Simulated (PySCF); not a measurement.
Ge₂SiPH₇: EPR calculation

The run: EPR calculation of Ge₂SiPH₇, multiplicity 3, SMILES [SiH3][PH][Ge][GeH3]. Method and program: UKS BHandHLYP, IGLO-III on P Si, def2-TZVP-core on Ge, pcH-1 on H, non-relativistic, mean-field spin-orbit, GIAO (PySCF 2.14.0).

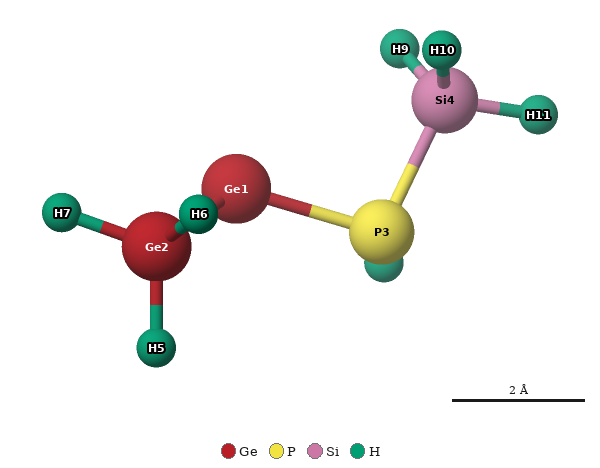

Figure 1. The input geometry (ball-and-stick view, seen at a tilt; atoms are numbered from 1 in the order of the input). Sticks mark near contacts. Bond lengths as drawn: Ge–Ge 2.45 Å, Ge–H 1.54 Å, Ge–P 2.32 Å, H–P 1.43 Å, H–Si 1.49 to 1.50 Å and P–Si 2.26 Å.

### The input
```
{"job": {"kind": "epr", "xc": "BHandHLYP"}, "charge": 0, "multiplicity": 3}
Ge    -0.653904     0.244625    -0.971586
Ge    -2.912636    -0.053220    -0.083161
P      0.961395    -1.100786    -0.001659
Si     2.553114     0.458394     0.401051
H     -3.386663    -1.507982    -0.276649
H     -2.959999     0.301480     1.416987
H     -3.843319     0.895505    -0.859362
H      1.563408    -1.651555    -1.175255
H      2.825811     1.340663    -0.772881
H      2.068089     1.284584     1.544756
H      3.817372    -0.240146     0.788124
```

The first line tells a small driver script what to run in PySCF; the rest is the geometry in Å.

Run on 1 CPU thread, shared host.

Launched with:
```bash
OMP_NUM_THREADS=1 python <driver script> task.json out
```

### Log
```
UKS, coarse grid
  cycle   1  E = -4788.92256724  |g| = 1.47e+00
  cycle   2  E = -4788.94054615  |g| = 7.24e-01
  cycle   3  E = -4788.99129312  |g| = 2.91e-01
  cycle   4  E = -4789.00409032  |g| = 2.04e-02
  cycle   5  E = -4789.00436874  |g| = 8.98e-03
  cycle   6  E = -4789.00444919  |g| = 2.73e-03
  cycle   7  E = -4789.00446523  |g| = 1.48e-03
  cycle   8  E = -4789.00446999  |g| = 5.72e-04
UKS, final grid
  cycle   1  E = -4789.00451056  |g| = 3.64e-04
  cycle   2  E = -4789.00451071  |g| = 3.32e-04
  cycle   3  E = -4789.00451078  |g| = 9.95e-05
  cycle   4  E = -4789.00451082  |g| = 5.54e-05
  cycle   5  E = -4789.00451082  |g| = 1.06e-05
E = -4789.00451082 Eh   <S^2> = 2.0100 (exact 2.0000)
g shifts (ppm)      1          2          3
  rmc          -148       -148       -148
  gc             25         16         -2
  oz_so       -4483      13418      15147
  total       -4606      13286      14998
hyperfine (MHz)  atom isotope    a_iso     a_fc   dipolar eigenvalues
    0  73Ge    -108.12    -111.81    -27.26     -5.66     32.92
    1  73Ge     -22.24     -22.53     -7.53      3.35      4.18
    2   31P     -25.80     -26.29    -52.10    -43.92     96.03
    3  29Si     -28.13     -28.17     -2.78      1.19      1.59
    4    1H      39.27      39.26     -1.99     -0.50      2.50
    5    1H      39.47      39.46     -2.01     -0.49      2.50
    6    1H      -6.84      -6.84     -1.95     -1.28      3.24
    7    1H      28.93      28.88     -3.26      0.13      3.12
    8    1H       1.65       1.65     -1.49     -0.90      2.39
    9    1H      -0.92      -0.92     -1.49     -0.71      2.21
   10    1H       7.88       7.89     -0.93     -0.59      1.52
zero-field splitting (cm-1)  D = -54.5557  E = -2.3148  (spin-spin 0.1005, spin-orbit -54.6547)
```

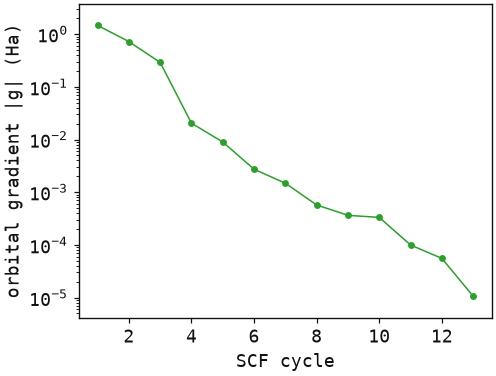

Figure 2. Convergence of the self-consistent field: orbital gradient |g| against the SCF cycle. All cycles printed in the log are drawn one after another.

### Summary

```json
{"quantity": "outcome", "value": "converged"}
{"quantity": "total energy", "value": "−4789.004511 hartree"}
{"quantity": "⟨S²⟩", "value": "2.010"}
{"quantity": "isotropic g", "value": "2.0102"}
{"quantity": "wall time", "value": "9.5 min"}
{"quantity": "peak memory", "value": "1.1 GiB"}
```

Hardware used: one thread of Arm Neoverse V2. The machine was shared with other jobs.
